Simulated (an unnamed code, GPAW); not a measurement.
# Ballistic transport through C2 in line between two Ir chains, from relaxation to T(E), part 4 of 4

Wanted: T(E) of C2 in line between two Ir chains at a relaxed geometry in two programs, beside the unrelaxed structure.

GPAW 26.7.0 and the unnamed code; unnamed-code plane waves; relaxation of the junction with the lead ends held (the session's first sound run).

So far. Step 7 (RPBE in the dzp basis: xc = "RPBE"): The conductance, 2.02 G₀, lies 0.5 % above that of the dzp run. Step 8 (Without the relaxation: geometry = "as built"): The conductance, 2.17 G₀, lies 8.0 % above that of the dzp run.

**10. Comparison (continued)**

Transmission, zone mean, sum over the listed spins against energy, zero at the Fermi level:

| energy (eV) | pw-pbe | dzp | szp | sz | dzp-RPBE | asbuilt |
| --- | --- | --- | --- | --- | --- | --- |
| -2.000 | 1.39 | 1.66 | 1.71 | 1.68 | 1.63 | 2.07 |
| -1.500 | 1.95 | 2.02 | 2.02 | 1.92 | 2.02 | 2.10 |
| -1.275 | 2.13 | 2.14 | 2.08 | 1.99 | 2.14 | 2.11 |
| -1.250 | 2.13 | 2.14 | 2.09 | 2.00 | 2.14 | 2.11 |
| -1.000 | 1.84 | 2.07 | 2.06 | 1.99 | 2.07 | 2.14 |
| -0.900 | 2.01 | 2.04 | 2.05 | 2.01 | 2.04 | 2.14 |
| -0.500 | 1.33 | 1.28 | 1.25 | 1.29 | 1.28 | 2.16 |
| 0.000 | 2.07 | 2.04 | 2.04 | 2.03 | 2.05 | 2.17 |
| 0.500 | 1.43 | 1.41 | 1.48 | 1.50 | 1.41 | 2.17 |
| 1.000 | 0.429 | 0.317 | 0.228 | 0.228 | 0.320 | 2.08 |
| 1.500 | 0.0477 | 0.0451 | 0.0465 | 0.0467 | 0.0451 | 1.98 |
| 2.000 | 0.0278 | 0.00201 | 0.00224 | 0.00384 | 0.00229 | 0.0580 |

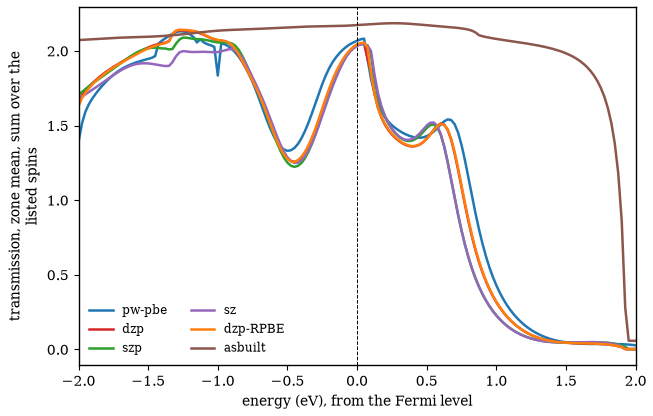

Transmission, zone mean, sum over the listed spins, plotted against energy.

**11. Basis szp(dzp), SCF mesh 1×1×1**

A smaller basis is cheaper in every inversion. The SCF mesh sets the Fermi level of the repeated cell.

This step: GPAW LCAO, PAW setups; Landauer transmission from Green's functions with principal layers (ASE), zero bias (GPAW 26.7.0).

Input file run.py:

```python
import json
import numpy as np
from ase import Atoms
from ase.transport.calculators import TransportCalculator
from gpaw import GPAW, FermiDirac
from gpaw.lcao.tools import get_lcao_hamiltonian
from scipy.linalg import eigh

# The junction with lead layers at both ends, along the third cell vector
device = Atoms(
    ['Ir', 'Ir', 'Ir', 'Ir', 'Ir', 'Ir', 'Ir', 'Ir', 'C', 'C', 'Ir', 'Ir', 'Ir', 'Ir', 'Ir', 'Ir', 'Ir', 'Ir'],
    positions=[
        [4.50000, 4.50000, 1.15000],
        [4.50000, 4.50000, 3.45000],
        [4.50000, 4.50000, 5.75000],
        [4.50000, 4.50000, 8.05000],
        [4.50000, 4.50000, 10.35000],
        [4.50000, 4.50000, 12.65000],
        [4.43216, 3.84157, 14.96441],
        [4.55589, 4.88404, 17.10662],
        [4.52074, 4.55584, 18.96458],
        [4.50208, 4.44161, 20.29123],
        [4.43038, 4.11863, 22.14869],
        [4.64726, 5.14278, 24.29171],
        [4.50000, 4.50000, 26.60700],
        [4.50000, 4.50000, 28.90700],
        [4.50000, 4.50000, 31.20700],
        [4.50000, 4.50000, 33.50700],
        [4.50000, 4.50000, 35.80700],
        [4.50000, 4.50000, 38.10700]],
    cell=[[9.0, 0.0, 0.0], [0.0, 9.0, 0.0], [0.0, 0.0, 39.257]],
    pbc=True)

# One principal layer of the lead: the first 5 atoms of the device
lead = Atoms(
    ['Ir', 'Ir', 'Ir', 'Ir', 'Ir'],
    positions=[
        [4.50000, 4.50000, 1.15000],
        [4.50000, 4.50000, 3.45000],
        [4.50000, 4.50000, 5.75000],
        [4.50000, 4.50000, 8.05000],
        [4.50000, 4.50000, 10.35000]],
    cell=[[9.0, 0.0, 0.0], [0.0, 9.0, 0.0], [0.0, 0.0, 11.5]],
    pbc=True)

settings = dict(mode='lcao', basis='szp(dzp)', xc='PBE', h=0.2,
                occupations=FermiDirac(0.1), maxiter=250,
                mixer=dict(beta=0.1, nmaxold=8, weight=100.0),
                convergence=dict(density=0.0001))
energies = np.arange(-2, 2 + 1e-9, 0.025)
eta = 0.0001
n1, n2 = 1, 1
# k and -k transmit alike, so half of the mesh across the current serves
mesh = [(i, j) for i in range(n1) for j in range(n2) if (i, j) <= (-i % n1, -j % n2)]
weights = np.array([1 if (i, j) == (-i % n1, -j % n2) else 2 for i, j in mesh]) / (n1 * n2)

# [... helper functions left out ...]
fermi_lead = ground_state(lead, (1, 1, 10), 'lead.txt')
fermi_device = ground_state(device, (1, 1, 1), 'device.txt')
# [... loop over the mesh left out, but for ...]
        # Shift the lead onto the potential of the device's first layer
        shift = ((H[:, 0, 0] - H0[:, 0, 0]) / S0[0, 0]).real.mean()
# [...]
kT = 8.617333e-5 * 300
bias = [0.1, 0.2, 0.5, 1.0, 1.5, 2.0]
# [... integrals and printing left out ...]
```

Command:

```console
$ OMP_NUM_THREADS=1 OPENBLAS_NUM_THREADS=1 python run.py
```

Log:

```text
basis functions: device 258, principal layer 75
Fermi level: lead -3.5970 eV, device -3.7141 eV; lead shifted by -0.0065 eV
largest coupling past the next layer 1.48e-06 eV, largest misfit of the first layer 0.095 eV
  E-E_F (eV)   T (one spin)  [channel counts left out]
    -2.000    1.7139e+00
    -1.975    1.7323e+00
    -1.950    1.7511e+00
    -1.925    1.7686e+00
    -1.900    1.7853e+00
    -1.875    1.8014e+00
    -1.850    1.8172e+00
    -1.825    1.8329e+00
    -1.800    1.8486e+00
    -1.775    1.8646e+00
    -1.750    1.8808e+00
    -1.725    1.8973e+00
    -1.700    1.9141e+00
    -1.675    1.9308e+00
    -1.650    1.9472e+00
    -1.625    1.9630e+00
[...]
1.825    4.4413e-02
     1.850    4.0993e-02
     1.875    3.6340e-02
     1.900    3.0052e-02
     1.925    2.1321e-02
     1.950    6.0954e-03
     1.975    1.8945e-03
     2.000    1.8824e-03
conductance at 300 K: 2.0213 G0 a cell; thermopower -0.77 uV/K
current from the zero-bias T(E) at 0.1 V: 15.612 uA
current from the zero-bias T(E) at 0.2 V: 30.872 uA
current from the zero-bias T(E) at 0.5 V: 71.176 uA
current from the zero-bias T(E) at 1.0 V: 125.6 uA
current from the zero-bias T(E) at 1.5 V: 180.27 uA
current from the zero-bias T(E) at 2.0 V: 228.69 uA
```

The run finished with changed settings (basis = "szp(dzp)" and scf_mesh = [1, 1, 1]); it serves as a test.

The two runs compared:

| quantity | this run | sound run | difference |
| --- | --- | --- | --- |
| conductance (G₀) | 2.0213 | 2.0133 | 0.00799 |
| largest coupling past the next principal layer (eV) | 1.479e-6 | 1.484e-6 | -4.5e-9 |
| largest misfit of the first principal layer (eV) | 0.094647 | 0.12281 | -0.0282 |
| shift that aligns the lead (eV) | -0.0064589 | -0.010032 | 0.00357 |
| basis functions of the junction | 258 | 458 | -200 |
| basis functions of a principal layer | 75 | 135 | -60 |
| transmission at the Fermi level (one spin) | 2.0346 | 2.0385 | -0.00394 |

**12. What came out**

```yaml
conductance: 2.01 G₀
transmission_at_the_fermi_level_mean_of_the_spins: 2.04
```

In words: In the dzp basis the junction conducts 2.01 G₀ at 300 K, with T = 2.04 a spin at the Fermi level; the sz basis reaches that conductance within 10 %. Relaxation moved atoms by up to 0.66 Å and took the conductance from 2.17 to 2.01 G₀, as a ratio a larger change than the step from dzp to the minimal basis. Plane waves (PBE) give T = 2.07 there. At the Fermi level the three most open eigenchannels pass 0.99, 0.98 and 0.077. Measured against the first run (pw-pbe), the nearest curve is that of dzp-RPBE (r.m.s. 0.089) and the farthest that of asbuilt (0.99). Wall time: 92 s (pw-pbe), on a shared host; the plane-wave run used 4 threads. The leads kept an estimated spacing and the cell its length, so the junction may be under some tension or compression. The run had no spin polarisation, so a magnetic state, which chains and small molecules with open shells often have, wasn't tested. Spin-orbit coupling is left out, which matters for the heavy atoms here. An evenly spaced straight chain is an idealisation: free chains tend to dimerise, zigzag or, where a band edge lies near the Fermi level, turn magnetic. The currents use the zero-bias T(E) throughout, which holds only while the bias is small against the distance to the nearest feature. The thermopower isn't quoted: it samples T(E) farther from the Fermi level than the conductance does, and the energy grid wasn't tested for it.

[Logs are printed without paths, hosts, clocks, repeated set-up lines and the standing remarks that a program may print on its own settings, such as how far it seeks lower states.]

[Hosts, paths, dates, database ids (printed as entryN), source tags and the programs' standing remarks are cut or masked in the printed files.]
